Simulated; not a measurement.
BFHOSi (doublet)

Input file:

```
basis:
  gaussian:
    orbitals: def2-TZVPD
crystal:
  periodic: [false, false, false]
  atoms:
    - symbol: B
      position_ang: [-0.228275, 1.685714, 1.244966]
    - symbol: F
      position_ang: [-1.075673, 0.922442, -1.485342]
    - symbol: O
      position_ang: [-0.248427, 2.430232, 2.192486]
    - symbol: Si
      position_ang: [-0.002682, 0.498211, -0.335343]
    - symbol: H
      position_ang: [-0.190230, -0.940205, 0.005411]
total_charge: 0
magnetization:
  spin_polarized: true
  initial_magnetization: 1
hamiltonian:
  xc: {name: PBE0}
output:
  forces: true
  orbitals: {seedname: orbitals}
```

Launched as:

```sh
dft run input.yaml --threads 1 --pin off --max-ram 2610MiB --events-out events.jsonl --progress --plain --runs-dir runs
```

Geometry: B3LYP-D3(BJ)/def2-SVP.

Theory: isolated molecule in a Gaussian basis; Kohn-Sham density functional theory, functional PBE0.

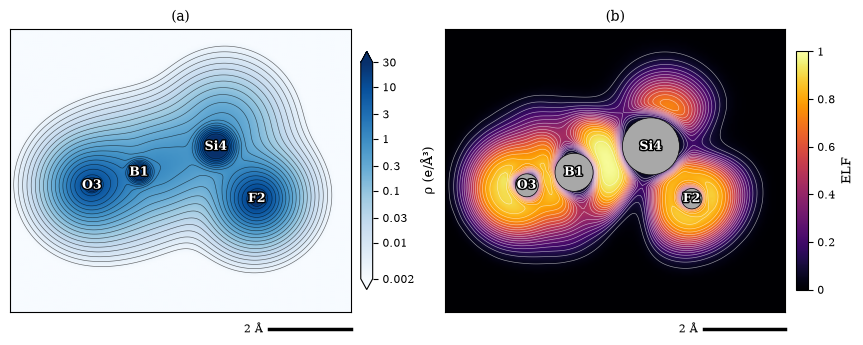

Figure 1. (a) total electron density; (b) ELF on the plane of atoms B1, Si4 and F2. Grey discs cover the atomic cores in the ELF map.

What does the map show?

Answer.
- The section cuts through B, F, O and Si sites.
- B–O (1.21 Å): ρ at the midpoint is about 3.1 e/Å³; the ELF peaks at about 0.85 between the atoms; a short, strongly polar bond.
- Si–F (1.63 Å): the density is about 1.1 e/Å³ at the midpoint; the ELF peaks at about 0.85 in the valence shell of F, 0.6 Å from its nucleus, and is about 0.50 at the midpoint.
- Si–B (1.99 Å): ρ is about 0.79 e/Å³ halfway; the ELF peaks at about 1 between the atoms, as expected for a covalent bond.
- The ELF also peaks beside F2 and O3, away from the bonds: non-bonding electrons, paired or unpaired.

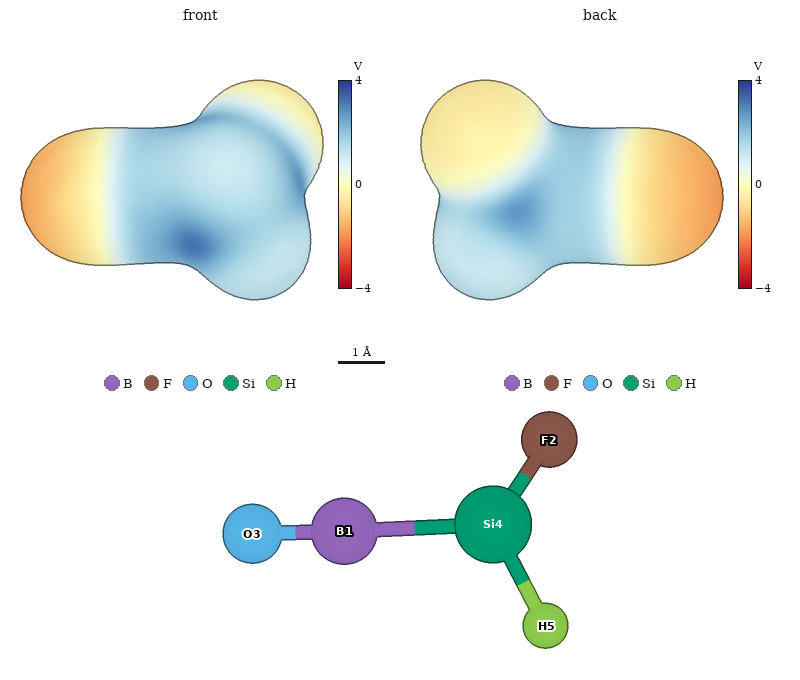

Figure 2. The electrostatic potential painted on the density surface at 0.004 e/bohr³, seen from the front and from behind; red is negative and blue positive. The bare structure is drawn below in the same view.

Describe the electrostatic potential map.

Answer. The most negative region (about −1.7 V) lies over O3, the most positive (about +3.1 V) over Si4. O3 is a likely acceptor of a hydrogen bond.

What dipole moment does the calculation give?

Answer. Its dipole moment is 2.97 D.

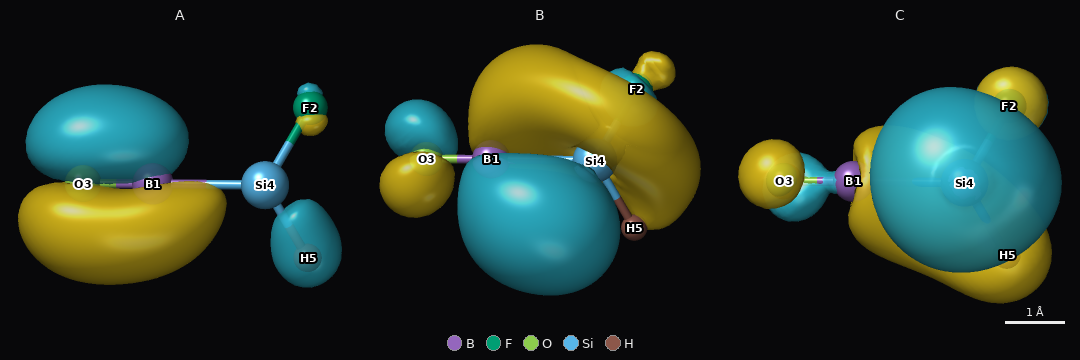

Figure 3. Three frontier orbitals at ±0.08 Å⁻³ᐟ² (yellow and cyan are the two phases), in no order.

Which picture is the HOMO−1, the HOMO and the LUMO? All are α orbitals.

Answer. A is the HOMO−1 (α) (−10.47 eV). Its weight (Hirshfeld) is mainly on O3 (about 70 %) and B1 (about 25 %); π-bonding across O3–B1. C is the HOMO (α) (−7.38 eV). It lies mainly on Si4 (about 70 %), B1 (about 10 %), F2 (about 10 %) and H5 (about 5 %). B is the LUMO (α) (−2.03 eV). Its weight (Hirshfeld) is mainly on Si4 (about 50 %), B1 (about 30 %), O3 (about 10 %) and F2 (about 10 %); π-bonding across Si4–B1.

What is the gap between the highest occupied and lowest empty α orbitals?

Answer. 5.35 eV between the orbital energies.

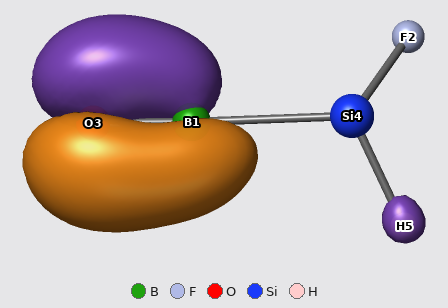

Figure 4. The HOMO−1 (α) at ±0.15 Å⁻³ᐟ² (orange and purple are the two phases), seen at a tilt.

What is the character of this orbital?

Answer. It lies mainly on O3 (about 70 %) and B1 (about 25 %); π-bonding across O3–B1. Its energy is −10.47 eV.

The run behind this (5 atoms in its input) took 7.8 s of wall time on one thread of Intel Xeon Platinum 8375C (Ice Lake). The host was shared, and the program was a development build.
